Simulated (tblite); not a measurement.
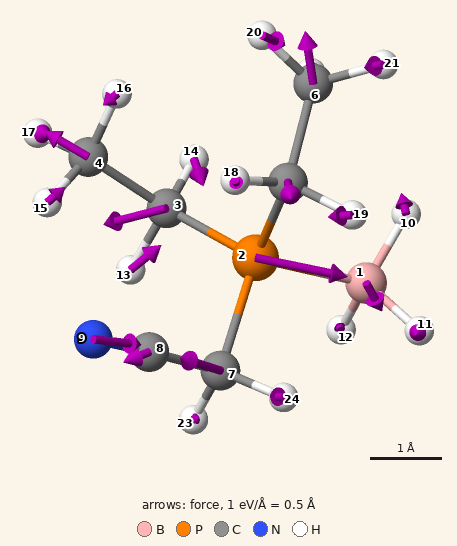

Starting geometry of C6H15BNP with the computed forces as purple arrows. The picture is a ball-and-stick view, seen face on.

All numbers below come from GFN2-xTB geometry optimisation, gas phase (tblite). 

### What follows when this structure is relaxed?

It isn't relaxed: the largest force vector, on the P atom, is 2.71 eV/Å. The final displacements have little in common with the starting forces (cosine between the two patterns 0.21). The largest move after the best rigid fit is that of an H atom, 1.26 Å. Largest moves by element: H 1.26 Å, C 0.28 Å, N 0.21 Å, B 0.19 Å, P 0.16 Å. Among the contacts that change: C–P 1.778 → 1.846 Å, C–H 1.142 → 1.095 Å, C–C 1.475 → 1.429 Å, C–H 1.128 → 1.088 Å. Among the angles between lasting bonds that change: B–P–C 107.4° → 118.0°, C–P–C 113.0° → 103.5°, P–C–H 114.1° → 105.5°. Among other motions, groups turn about C–C by about 50°. After 144 geometry steps the energy has fallen by 0.856 eV. Cost: 1.4 s on 1 thread of Arm Neoverse V1, with other jobs on the host.
